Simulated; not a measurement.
## Single-point calculation of GaHF

GaHF, multiplicity 2, computed with RPA (PBE)/def2-TZVPP, UKS.

The geometry comes from this level: PBE0-D4/def2-TZVP.

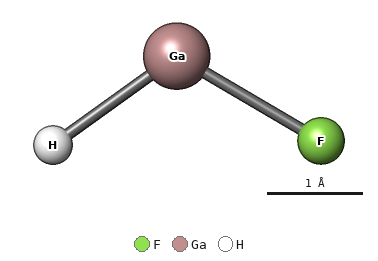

*The input geometry (ball-and-stick view, seen on its broad side). Sticks mark near contacts.*

Bond lengths as drawn: F–Ga 1.77 Å and Ga–H 1.61 Å.

Input file:
```yaml
crystal:
  periodic: [false, false, false]
  atoms:
    - {symbol: F, position_ang: [-1.252000, 0.451400, -0.644800]}
    - {symbol: Ga, position_ang: [0.292400, 0.469800, 0.214100]}
    - {symbol: H, position_ang: [0.948600, -0.985900, 0.417400]}
basis:
  gaussian:
    orbitals: def2-TZVPP
magnetization:
  spin_polarized: true
  initial_magnetization: 1
hamiltonian:
  xc: pbe
correlation:
  method: rpa
  frozen_orbitals: {F: 1, Ga: 9, H: 0}
accuracy: high
```

Hardware: 1 thread of Arm Neoverse V1, 112 GiB of memory available, shared host.

Run as:
```bash
dft run run.yaml --threads 1 --pin off --max-ram 2610MiB --events-out events.jsonl --progress --plain --runs-dir runs
```

Output:
```
Functional definition: PBE
  name "PBE"
  parameter kappa = 0.804
  parameter beta = 0.06672455060314922
  exchange = pbe_x(kappa = kappa, mu = beta*pi^2/3)
  correlation = pbe_c(beta = beta)
1368 factors; integrals over basis functions are off by at most 4.7e-9 eV
mean field evaluation 1: about -55097.9904 eV, gradient 3.7e1 eV
mean field evaluation 2: about -55097.9842 eV, gradient 3.7e1 eV
mean field evaluation 4: about -55100.5696 eV, gradient 1.8e1 eV
mean field evaluation 8: about -55101.7541 eV, gradient 1.6e-1 eV
mean field evaluation 16: about -55101.7536 eV, gradient 4.8e-5 eV
mean field evaluation 32: about -55093.1536 eV, gradient 2.2e1 eV
mean field -55101.75357623 eV, -2024.9520946163 hartree, gradient 1.1e-8 eV, S^2 0.753170; 0 other end points of the search recorded, 0 dependent functions left out
10 core orbitals not correlated: weight in the atoms' cores, before any rotation towards them, 1.000 or more for the frozen orbitals, at most 0.000 for the correlated occupied ones
reference -55056.12694558 eV, -2023.2753468667 hartree; 11, 10 occupied and 72, 73 virtual orbitals, 1368 factors
Total energy: -55075.42301557 eV, -2023.9844643595 hartree
```

Key numbers:

- outcome: converged
- total energy: −2023.984464 hartree
- SCF energy: −2024.952095 hartree
- correlation energy: −0.709117 hartree
- basis functions: 93
- ⟨S²⟩: 0.753
- SCF solution under orbital rotations: stable
- wall time: 11 s
- peak memory: 0.26 GiB
